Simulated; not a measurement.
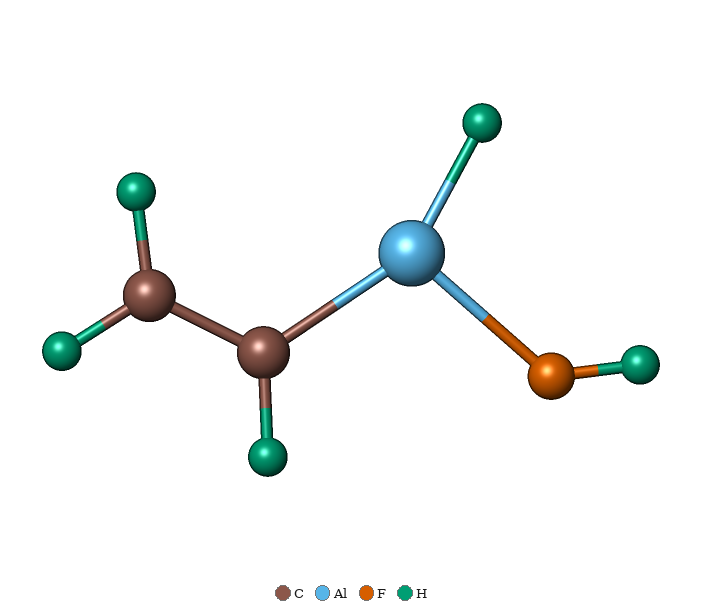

Simulated data, not a measurement (program: the program).

Charge +1, singlet.

Description:

Formula C₂H₅AlF⁺. This geometry has Cs symmetry. All atoms lie on one plane. Coordination: 2 C trigonal planar; 1 Al trigonal planar; 1 F bent.

Timing: the run behind this (9 atoms in its input) took 71 s (wall time) on 2 threads of Arm Neoverse V2. The host was shared with other jobs. The program was a development build.
